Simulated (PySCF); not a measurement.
C$_{3}$H$_{6}$B$_{2}$F$_{2}$Si (SMILES B[SiH2]CC#CB(F)F)

The calculation's input:

```
{"job": {"kind": "nmr", "xc": "PBE0", "basis": "pcSseg-1"}, "charge": 0, "multiplicity": 1}
B     -1.886030     1.341161    -0.058625
Si    -1.793809    -0.522834     0.522940
C     -0.352995    -1.383590    -0.463718
C      0.853775    -0.646193    -0.299524
C      1.847434     0.024764    -0.131151
B      3.083898     0.850224     0.060284
F      3.383828     1.882349    -0.714474
F      3.966559     0.623011     1.019980
H     -1.508133     2.215641     0.618427
H     -2.315407     1.634931    -1.106339
H     -1.491288    -0.805782     1.937374
H     -2.951200    -1.388478     0.215034
H     -0.616924    -1.423324    -1.521123
H     -0.220387    -2.402355    -0.101253
```

Run with:

```sh
OMP_NUM_THREADS=1 python probes_run.py task.json out
```

Geometry: GFN2-xTB.

All numbers below come from PBE0/pcSseg-1, SCF density, gas phase, non-relativistic (PySCF 2.14.0).

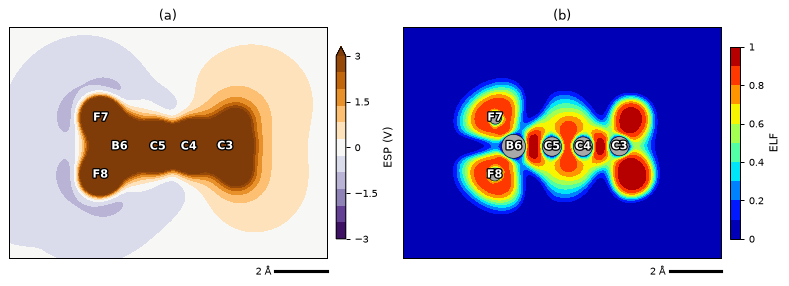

Figure 1. (a) electrostatic potential; (b) ELF on the plane of atoms F7, B6 and F8. Grey discs cover the atomic cores in the ELF map.

> Read the bonding off the picture.

Atoms in the plane: C, B and F.
C–C (1.21 Å): the ELF peaks at about 0.85 between the atoms: a short, multiple covalent bond.
B–F (1.32 Å): the ELF peaks at about 0.85 between the atoms: a polar covalent bond.
C–B (1.50 Å): the ELF peaks at about 0.95 between the atoms (localised, covalent bonding).
The ELF also peaks beside F8 and F7, away from the bonds: lone-pair regions.
In this plane, outside the dense part of the molecule, the potential is most negative (−1.0 V) near F8.

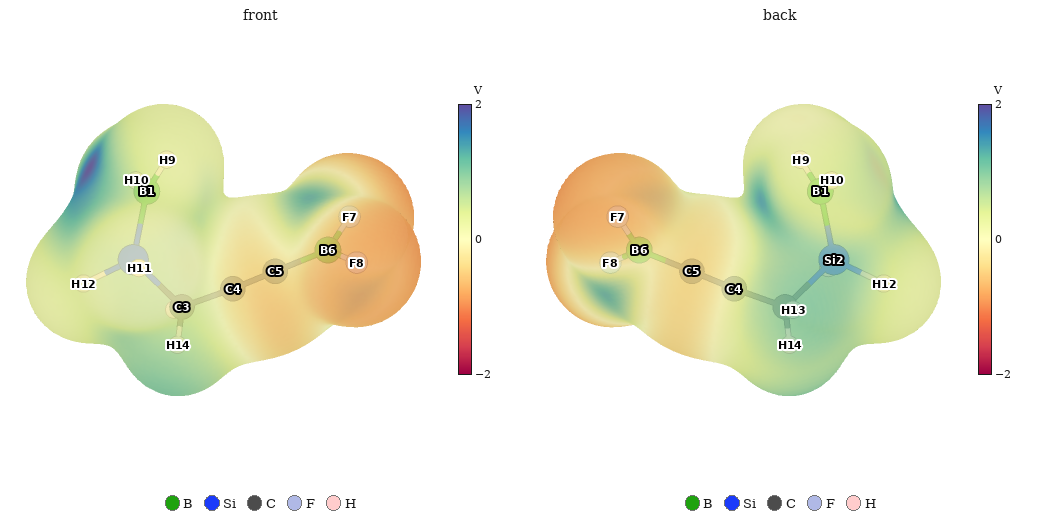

Figure 2. The electrostatic potential painted on the density surface at 0.001 e/bohr³, seen from the front and from behind; red is negative and blue positive.

> Where is the surface potential most negative and most positive?

The most negative region (about −0.9 V, or −21 kcal/mol for a unit charge) lies over F7 and F8, the most positive (about +1.8 V, or +42 kcal/mol for a unit charge) over B1.

Cost: the PBE0/pcSseg-1 NMR shielding run behind this (14 atoms in its input) took 28 s (wall time) on one thread of Arm Neoverse V1, with a peak memory of 0.77 GiB. The host was shared with other jobs.
